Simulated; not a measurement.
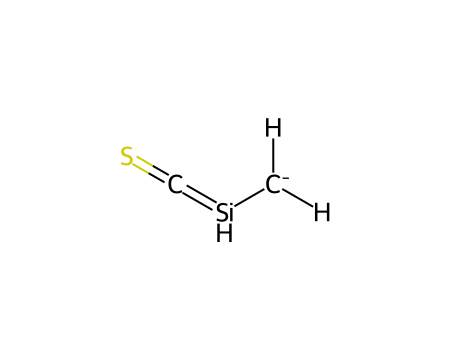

Charge −1, singlet. The computed structure is the end point of a PBE0-D4/def2-TZVPD optimisation. No frequency run is at hand to confirm it as a minimum. Level of theory: RKS PBE-D4/def2-TZVPPD.

Estimate the dispersion correction.

Answer. −18.9 kJ/mol.

The PBE-D4/def2-TZVPPD run behind this (7 atoms in its input) took 4.4 s of wall time on 2 threads of Arm Neoverse V1. The host was shared with other jobs. The program was a development build.
